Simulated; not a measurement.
# Au(111) / 3 layers Cd(0001) / Au(111): resistance against film thickness

Wanted: interface resistance and thickness dependence for Au(111) / 3 layers Cd(0001) / Au(111).

Method: plane-wave DFT, PBE, PAW files; ballistic transport by layer matching (Landauer), zero bias.

## 1. Set-up

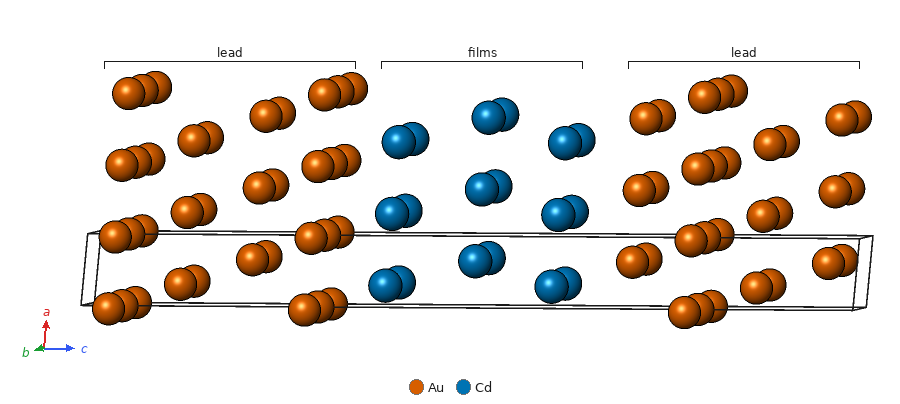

The cell as given, from the side, with the c axis across the page (gold orange, cadmium blue). 3×2×1 cells are drawn. Some periodic images of atoms are drawn too.

The cell holds 11 atoms: 8 Au and 3 Cd. Its edges and angles: a = 2.884 Å, b = 2.884 Å, c = 27.828 Å, α = 90.0°, β = 90.0°, γ = 120.0°. It derives from Au and Cd. Regions: lead, 8 atoms (8 Au); films, 3 atoms (3 Cd). The structure is stacked along c, and the current runs across the ab planes.

## 2. With 3 layers

The film is laid into the lead at the lead's in-plane lattice, and the cell closes on the lead's own image. The mesh across the current, 30×30, is finer than the density's, because channels open and close sharply across the zone. Energies from -1 to 1 eV in steps of 0.036 eV cover the slope of the Fermi function at 300 K, so the program can form a conductance.

File input.yaml:

```yaml
crystal:
  lattice:
    - [2.8837582304, 0.0, 0.0]
    - [-1.4418791152, 2.4974078859, 0.0]
    - [0.0, 0.0, 27.8281132242]
  atoms:
    - { symbol: Au, position: [0.0, 0.0, 0.042305756] }
    - { symbol: Au, position: [0.3333333333, 0.6666666667, 0.126917268] }
    - { symbol: Au, position: [0.6666666667, 0.3333333333, 0.2115287799] }
    - { symbol: Au, position: [0.0, 0.0, 0.2961402919] }
    - { symbol: Cd, position: [0.3333333333, 0.6666666667, 0.3922973653] }
    - { symbol: Cd, position: [0.6666666667, 0.3333333333, 0.5] }
    - { symbol: Cd, position: [0.3333333333, 0.6666666667, 0.6077026347] }
    - { symbol: Au, position: [0.6666666667, 0.3333333333, 0.7038597081] }
    - { symbol: Au, position: [0.0, 0.0, 0.7884712201] }
    - { symbol: Au, position: [0.3333333333, 0.6666666667, 0.873082732] }
    - { symbol: Au, position: [0.6666666667, 0.3333333333, 0.957694244] }
kpoints:
  mp_grid: { grid: [15, 15, 1] }
hamiltonian:
  xc: pbe
scf:
  occupations: { method: fermi_dirac, width: 0.1 }
output:
  transmission: { leads: [[0, 1]], kmesh: [30, 30], e_range: [-1.0, 1.0], de: 0.036 }
  write_potential: true
  write_density: true
  volumetric_format: npy
  elf: true
```

The run is started by

```sh
$ dft run input.yaml --threads 4 --pin off --max-ram 8192MiB --backend cpu --events-out ev --progress --plain --runs-dir out
```

Numbers of over 12 decimals in the logs are rounded to 6 here.

The log of the run:

```text
Engine: dft, aarch64-unknown-linux-gnu
Pseudopotentials: kind: paw
Pseudopotential: Au, paw, valence charge 19, recommended cutoff 420 eV (normal), Au.paw
Pseudopotential: Cd, paw, valence charge 20, recommended cutoff 420 eV (normal), Cd.paw
Functional definition: PBE
  parameter kappa = 0.804
  parameter beta = 0.066725
  exchange = pbe_x(kappa = kappa, mu = beta*pi^2/3)
  correlation = pbe_c(beta = beta)
Crystal: 11 atoms, lattice volume = 200.416 Å³
Basis set: ecut = 420 eV, 3909 PW (Γ)
Bands: 128, of which v1, the nominal top of the filled ones, is band 106 counted from 1 (105 counted from 0)
Symmetry: 6 space group operations
Space group: P3m1 (ITA 156), of the structure as read, at distance tolerance 5.9e-5 Å
k-points: 27 of 225 (time reversal used)
Non-local potential: Au, projectors of the file, l = 0: 3, l = 1: 2, l = 2: 2, l = 3: 1
Non-local potential: Cd, projectors of the file, l = 0: 3, l = 1: 2, l = 2: 2, l = 3: 1
PAW form: soft (Blöchl's): semilocal exchange-correlation on the pseudo side does not see the compensation charge
PAW one-centre angular grid: Au, 590 points (default); XC on 64 Gauss nodes
PAW one-centre angular grid: Cd, 590 points (default); XC on 64 Gauss nodes
Initial density: superposition of atomic densities (neutral atoms: chi_scale 0, normalization atom), corrected by the library's trained network
Initial wavefunctions: pseudopotential atomic-orbital guess
Functional: x = pbe(κ = 0.804, μ = 0.219515), c = pbe(β = 0.066725)
SCF iter   1: F=—  HF=-129957.943945 eV  |F-HF|=—  |Δ(HF+E_count)|=         —  Δρ=6.17e-3  dr2=8.00e0  ethr=1.77e-3  ⟨swp⟩=5.3  Hψ=10953  notcnv=0  defer=221
preconditioner: auto → Kerker (q_TF=auto, 2.754 Å⁻¹)  [metal: Δε(μ)=0.045 eV  Ē_g=11.608 eV  σ=0.100 eV  W_gap=0.11  n_scr=78 (ndim 8)  ℏωp=29.2 eV  f_vac=0.000  D(μ)=3.33/eV (n_scr^D=14)]
SCF iter   2: F=—  HF=-129957.891889 eV  |F-HF|=—  |Δ(HF+E_count)|=   5.21e-2  Δρ=4.10e-3  dr2=5.11e0  ethr=1.77e-3  ⟨swp⟩=1.1  Hψ=4012  notcnv=0  defer=208
SCF iter   3: F=—  HF=-129957.792900 eV  |F-HF|=—  |Δ(HF+E_count)|=   9.90e-2  Δρ=1.77e-3  dr2=6.95e-1  ethr=1.77e-3  ⟨swp⟩=2.0  Hψ=3221  notcnv=0  defer=208
SCF iter   4: F=—  HF=-129957.776532 eV  |F-HF|=—  |Δ(HF+E_count)|=   1.64e-2  Δρ=8.57e-4  dr2=5.44e-3  ethr=3.28e-4  ⟨swp⟩=1.0  Hψ=3839  notcnv=0  defer=234
SCF iter   5: F=—  HF=-129957.776414 eV  |F-HF|=—  |Δ(HF+E_count)|=   1.18e-4  Δρ=3.03e-4  dr2=1.37e-3  ethr=2.57e-6  ⟨swp⟩=1.1  Hψ=3209  notcnv=0  defer=231
SCF iter   6: F=—  HF=-129957.776376 eV  |F-HF|=—  |Δ(HF+E_count)|=   3.82e-5  Δρ=1.06e-4  dr2=1.38e-4  ethr=6.47e-7  ⟨swp⟩=1.1  Hψ=3144  notcnv=0  defer=231
SCF iter   7: F=—  HF=-129957.776340 eV  |F-HF|=—  |Δ(HF+E_count)|=   3.59e-5  Δρ=4.43e-5  dr2=3.92e-5  ethr=6.53e-8  ⟨swp⟩=2.2  Hψ=4221  notcnv=0  defer=231
SCF iter   8: F=—  HF=-129957.776737 eV  |F-HF|=—  |Δ(HF+E_count)|=   3.97e-4  Δρ=1.97e-5  dr2=3.71e-6  ethr=1.85e-8  ⟨swp⟩=1.2  Hψ=3182  notcnv=0  defer=233
SCF iter   9: F=—  HF=-129957.776737 eV  |F-HF|=—  |Δ(HF+E_count)|=   3.33e-7  Δρ=7.36e-6  dr2=8.95e-7  ethr=1.75e-9  ⟨swp⟩=2.0  Hψ=4714  notcnv=0  defer=233
SCF iter  10: F=—  HF=-129957.776737 eV  |F-HF|=—  |Δ(HF+E_count)|=   6.34e-8  Δρ=3.65e-6  dr2=2.19e-7  ethr=4.22e-10  ⟨swp⟩=2.0  Hψ=4123  notcnv=0  defer=233
SCF iter  11: F=-129957.776737 eV  HF=-129957.776737 eV  |F-HF|=1.51e-8  |Δ(HF+E_count)|=   1.11e-8  Δρ=1.06e-6  dr2=1.69e-8  ethr=4.72e-11  ⟨swp⟩=8.9  Hψ=12399  notcnv=0
SCF 1 converged in 11 iterations: F = -129957.776737 eV  dr2 = 1.69e-8
  greatest PAW one-centre occupation: 1.000 electrons in one spin orbital (limit 2), on the Au atom at site 7 (counted from 0), in its partial waves of l = 0
transmission: 395 of 3913 steps passed
transmission: 786 of 3913 steps passed
[...]
transmission: 3913 of 3913 steps passed
SCF converged after 11 iterations
Free energy (F): -129957.776737 eV
Harris-Foulkes:  -129957.776737 eV  (|F-HF|=1.51e-8)
Internal energy: -129957.673547 eV  (E = F + TS)
E sigma→0 (E₀):  -129957.725142 eV
Entropy (-TS):   -0.103190 eV (-9.381 meV/atom)
Fermi energy:    18.759239 eV
--- Per-component energies (eV) ---
  E_band       = -2877.278450
  E_kinetic    = 6357.568480
  E_local      = -26406.366234  (includes V_loc(G=0)·N_el)
  E_nonlocal   = 689.285736
  E_hartree    = 11930.111006
  E_xc         = -2358.576946
  E_vxc        = -2872.759632  (∫ρ·V_xc dr)
  E_paw        = -89898.926138  (= ΣΔE_a)
  E_vpaw       = -4505.243587  (= ΣTr[D̂ρ^β])
  E_aug_tail   = 0.011860  (compensation charges beyond the density's cutoff)
  E_ewald      = -30270.781311
  E_smearing   = -0.103190  (= −TS)
  E_closure    = -0.000000  (closes the sum)
  Σ components = -129957.776737   (vs F -129957.776737, Δ=0.00e0)
--- Band table (eV; the first three rows and the last of 27) ---
  k-point 0: bands = [... 102 lower, 16.2215, 16.2215, 16.3576, 16.5118, 16.5118, 16.6486, 16.7032, 16.7032, ... 18 higher]
  k-point 1: bands = [... 102 lower, 15.9220, 16.0970, 16.2299, 16.4237, 16.5203, 16.7127, 17.2193, 17.3745, ... 18 higher]
  k-point 2: bands = [... 102 lower, 16.0419, 16.2486, 16.3648, 16.5415, 16.7376, 16.8628, 17.9520, 18.1184, ... 18 higher]
  k-point 26: bands = [... 102 lower, 20.4732, 20.6895, 20.9898, 21.2744, 21.2773, 21.2994, 21.7150, 21.7410, ... 18 higher]
--- Transmission ---
  basis      : 61 plane waves across, 43 finite elements along
  points     : 91, standing for a mesh of 30 x 30
  filling    : by the input's occupations and mesh, since the crystals that have channels conduct as metals do. If one of these is a semiconductor, that mesh has misplaced its level
  energies   : 56 from -1.000000 to 0.980000 eV about the Fermi level, 0.036000 eV apart; the leads are filled to 0.000000 eV, and channels, transmission and decay are at 0.008000 eV
  crystal 0  : Au1, at the sites [0, 1], period 2.3546 Å, over 18.84 Å; its Hamiltonian steps by up to 7.3 meV
    offset         : up to 0.0000 Å between an atom of the period and one for which it stands
    filled         : 12.0 meV under the level at which it is neutral
    channels       : 7.966667e-1 a spin
    conductance    : 8.5030e14 S/m² at 300 K; may be off by some 0.0 % by where its bands' edges are placed, 4.0 % from the k-mesh, 0.2 % from the distance to neutral
    slowest decay  : 0.0781 /Å at (0.0667, 0.0000)
  junction   : crystal 0 to crystal 0, 0.70 to 26.17 Å
    transmission   : 3.968834e-1 a spin
    conductance    : 4.2684e14 S/m² at 300 K (4.1670e14 on every other point, 4.2675e14 on every other energy)
    error estimate : 0.0 % from the energy spacing and 0.0 % from band edges of the leads and from resonances (wavevectors taken as independent; lower de), 2.7 % from the k-mesh, 0.5 % from the steps of its leads' Hamiltonians or their offsets (lay more layers), 0.0 % from the distance to neutral
    resistance     : 1.1667e-3 Ω µm² beyond half of each lead's own
```

It took 2 min on 4 threads of Arm Neoverse V2, shared host; peak memory 1.1 GiB; 7.6 min of CPU time.

This step gave:

```yaml
free_energy: -129957.7767 eV
energy_at_zero_smearing: -129957.7251 eV
fermi_energy: 18.76 eV
cell_area: 7.202 Å²
step_of_the_lead_s_potential: 7.3 meV
ballistic_conductance_of_the_lead: 8.50e14 S/m²
estimated_errors_of_the_lead_s_conductance: 0, 4, 0.2 % (band edges, k-mesh, distance from neutral)
lead_conductance_per_cell: 0.7904 G₀
conductance_of_the_junction: 4.27e14 S/m²
junction_conductance_per_cell: 0.3968 G₀
estimated_errors_of_the_junction_s_conductance: 0, 0, 2.7, 0.5, 0 % (energy step, band edges, k-mesh, leads' steps, distance from neutral)
area_resistance_that_the_stack_adds_contact_term_taken_off_spin_by_spin: 1.167 fΩ m²
```

Per spin. The transmission, zone mean by energy, zero at the Fermi level:

```csv
energy (eV),"transmission, zone mean"
-1.000,0.428
-0.892,0.426
-0.784,0.418
-0.640,0.415
-0.532,0.409
-0.424,0.403
-0.316,0.397
-0.172,0.396
-0.064,0.397
0.008,0.397
0.044,0.397
0.152,0.389
0.296,0.395
0.404,0.395
0.512,0.398
0.620,0.399
0.764,0.393
0.872,0.403
0.944,0.423
0.980,0.421
```

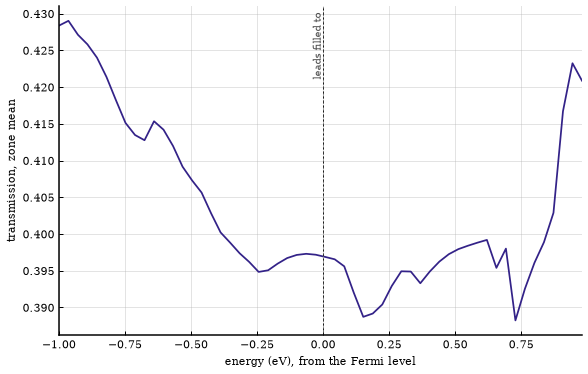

Transmission, zone mean, plotted against energy.

Per spin. The open channels, zone mean, lead by energy, zero at the Fermi level:

```csv
energy (eV),"open channels, zone mean, lead"
-1.000,0.67
-0.892,0.67
-0.784,0.71
-0.640,0.723
-0.532,0.723
-0.424,0.737
-0.316,0.763
-0.172,0.783
-0.064,0.783
0.008,0.797
0.044,0.797
0.152,0.783
0.296,0.843
0.404,0.837
0.512,0.837
0.620,0.837
0.764,0.85
0.872,0.863
0.980,0.873
```

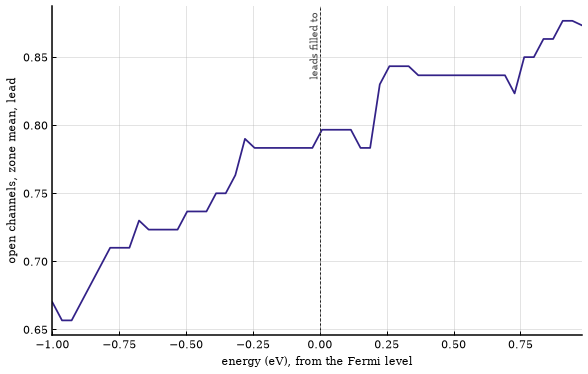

Open channels, zone mean, lead against energy.

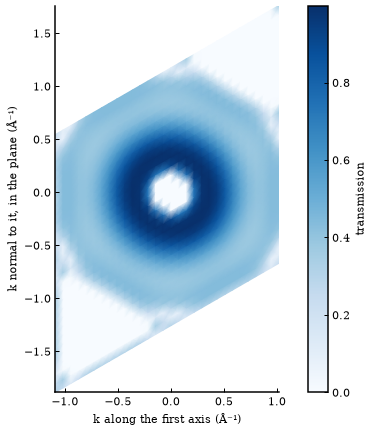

Transmission over k1 and k2. At 0.0080 eV from the Fermi level.

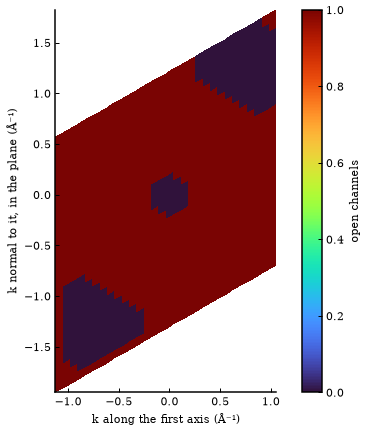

Open channels over k1 and k2. At 0.0080 eV from the Fermi level.

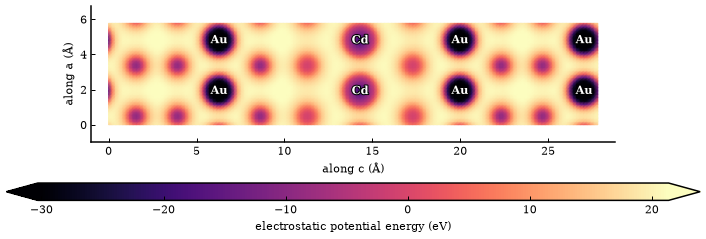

Electrostatic potential energy in the ca plane at fractional y = 0.333, with atoms of Au and Cd within 0.2 Å of it. With pseudopotentials it is smooth inside the atoms' cores, unlike the true potential.

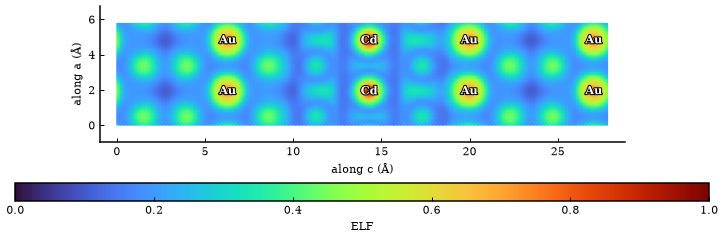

ELF in the ca plane at fractional y = 0.333, with atoms of Au and Cd within 0.2 Å of it. It is the smooth field of the valence electrons, not physical close to the nuclei.

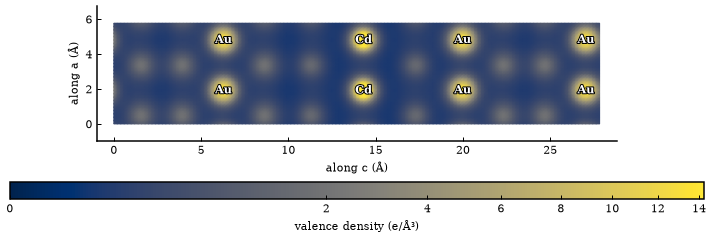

Valence density in the ca plane at fractional y = 0.333, with atoms of Au and Cd within 0.2 Å of it. It is the smooth field of the valence electrons, not physical close to the nuclei. The colour scale is stretched toward low values.

The lead's potential steps by 7.3 meV from period to period, small in itself. The program estimates the junction's conductance to 2.7 % from the k-mesh, 0 % from the leads' distance from neutral and 0.5 % from their steps.

By hand: 1/G − 1/G_lead = 1/0.4268 − 1/0.8503 = 1.17 fΩ m² with G in 10¹⁵ S/m².

## 3. With 5 layers, film layers 5

The stack now holds 5 film layers; the k-mesh follows the cell, and the energies span -0.27 to 0.27 eV.

System of this step: Au(111) / 5 layers Cd(0001) / Au(111). The cell holds 13 atoms: 8 Au and 5 Cd. Cell: a = 2.884 Å, b = 2.884 Å, c = 33.822 Å, α = 90.0°, β = 90.0°, γ = 120.0°. It derives from Au and Cd. Regions: lead, 8 atoms (8 Au); films, 5 atoms (5 Cd). The structure is stacked along c, and the current runs across the ab planes.

File input.yaml:

```yaml
crystal:
  lattice:
    - [2.8837582304, 0.0, 0.0]
    - [-1.4418791152, 2.4974078859, 0.0]
    - [0.0, 0.0, 33.8224354519]
  atoms:
    - { symbol: Au, position: [0.0, 0.0, 0.0348079419] }
    - { symbol: Au, position: [0.3333333333, 0.6666666667, 0.1044238257] }
    - { symbol: Au, position: [0.6666666667, 0.3333333333, 0.1740397094] }
    - { symbol: Au, position: [0.0, 0.0, 0.2436555932] }
    - { symbol: Cd, position: [0.3333333333, 0.6666666667, 0.3227708281] }
    - { symbol: Cd, position: [0.6666666667, 0.3333333333, 0.411385414] }
    - { symbol: Cd, position: [0.3333333333, 0.6666666667, 0.5] }
    - { symbol: Cd, position: [0.6666666667, 0.3333333333, 0.588614586] }
    - { symbol: Cd, position: [0.3333333333, 0.6666666667, 0.6772291719] }
    - { symbol: Au, position: [0.6666666667, 0.3333333333, 0.7563444068] }
    - { symbol: Au, position: [0.0, 0.0, 0.8259602906] }
    - { symbol: Au, position: [0.3333333333, 0.6666666667, 0.8955761743] }
    - { symbol: Au, position: [0.6666666667, 0.3333333333, 0.9651920581] }
kpoints:
  mp_grid: { grid: [15, 15, 1] }
hamiltonian:
  xc: pbe
scf:
  occupations: { method: fermi_dirac, width: 0.1 }
output:
  transmission:
    leads: [[0, 1]]
    kmesh: [30, 30]
    e_range: [-0.27, 0.27]
    de: 0.036
  write_potential: true
  write_density: true
  volumetric_format: npy
```

The log of the run:

```text
[...]
Crystal: 13 atoms, lattice volume = 243.586 Å³
Basis set: ecut = 420 eV, 4757 PW (Γ)
Bands: 152, of which v1, the nominal top of the filled ones, is band 126 counted from 1 (125 counted from 0)
Symmetry: 6 space group operations
[...]
k-points: 27 of 225 (time reversal used)
[...]
--- Transmission ---
  basis      : 61 plane waves across, 48 finite elements along
  points     : 91, standing for a mesh of 30 x 30
[...]
filled         : 17.3 meV over the level at which it is neutral
    channels       : 7.966667e-1 a spin
[...]
slowest decay  : 0.0831 /Å at (0.0667, 0.0000)
  junction   : crystal 0 to crystal 0, 0.70 to 32.17 Å
    transmission   : 2.877798e-1 a spin
[...]
resistance     : 2.0493e-3 Ω µm² beyond half of each lead's own
[key lines of the parts left out:]
SCF converged after 11 iterations
Free energy (F): -146466.623008 eV
Fermi energy:    18.047214 eV
```

Wall time 80 s (4 threads); peak memory 1.4 GiB; 5.1 min of CPU time.

This step gave:

```yaml
free_energy: -146466.6230 eV
energy_at_zero_smearing: -146466.5678 eV
fermi_energy: 18.05 eV
step_of_the_lead_s_potential: 6.2 meV
ballistic_conductance_of_the_lead: 8.54e14 S/m²
estimated_errors_of_the_lead_s_conductance: 0, 4.1, 0.2 % (band edges, k-mesh, distance from neutral)
lead_conductance_per_cell: 0.7935 G₀
conductance_of_the_junction: 3.10e14 S/m²
junction_conductance_per_cell: 0.2886 G₀
estimated_errors_of_the_junction_s_conductance: 0, 0, 4.5, 1, 0.2 % (energy step, band edges, k-mesh, leads' steps, distance from neutral)
area_resistance_that_the_stack_adds_contact_term_taken_off_spin_by_spin: 2.049 fΩ m²
```

Per spin. Table of transmission, zone mean by energy, zero at the Fermi level:

| energy (eV) | transmission, zone mean |
| --- | --- |
| -0.270 | 0.315 |
| -0.234 | 0.309 |
| -0.198 | 0.303 |
| -0.162 | 0.299 |
| -0.126 | 0.295 |
| -0.090 | 0.292 |
| -0.054 | 0.290 |
| -0.018 | 0.289 |
| 0.018 | 0.288 |
| 0.054 | 0.287 |
| 0.090 | 0.286 |
| 0.126 | 0.287 |
| 0.162 | 0.288 |
| 0.198 | 0.291 |
| 0.234 | 0.304 |
| 0.270 | 0.317 |

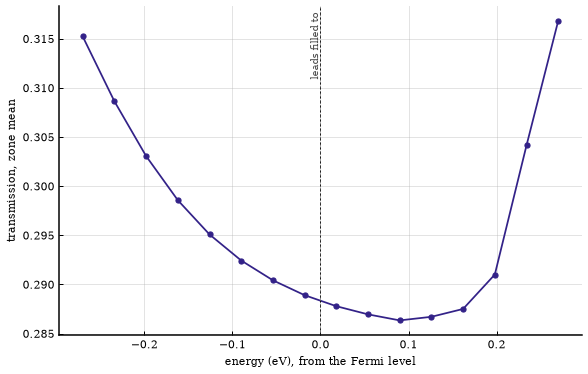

Transmission, zone mean against energy.

The conductance of the junction is 3.1e14 S/m², 27 % under the 4.3e14 S/m² of the last finished run.

[end of part 1 of 2]

[Logs are printed without paths, hosts, clocks, repeated set-up lines and the standing remarks that a program may print on its own settings, such as how far it seeks lower states.]

[Hosts, paths, dates, database ids (printed as entryN), source tags and the programs' standing remarks are cut or masked in the printed files.]
